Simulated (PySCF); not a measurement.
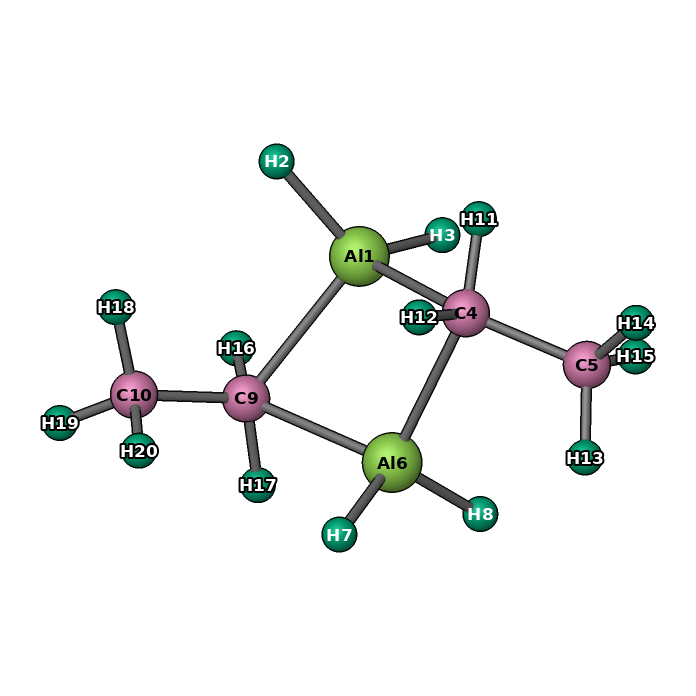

The questions are on ESP-fitted charges. Computed geometry: PBE0-D3(BJ)/def2-SVP optimisation. No frequency run is at hand to confirm it as a minimum. Properties computed with PBE0/pcSseg-1 (pcSseg-2 on Al), gas phase (PySCF 2.14.0).

Which atom carries the highest charge (most positive or least negative)?

Answer. Al6 (0.54 e).

And the lowest?

Answer. C9 (−0.47 e).

List the ESP-fitted charges.

```
atom  value (e)
 Al1       0.50
  H2      −0.23
  H3      −0.25
  C4      −0.34
  C5      −0.09
 Al6       0.54
  H7      −0.21
  H8      −0.27
  C9      −0.47
 C10       0.11
 H11       0.16
 H12       0.08
 H13       0.06
 H14       0.05
 H15       0.05
 H16       0.16
 H17       0.15
 H18       0.00
 H19       0.00
 H20      −0.01
```

Time and hardware: the PBE0/pcSseg-1 Al:pcSseg-2 NMR shielding run behind this (20 atoms in its input) took 44 s of wall time on one thread of Arm Neoverse V1, with a peak memory of 1.1 GiB. The host was shared, so the time is rough.
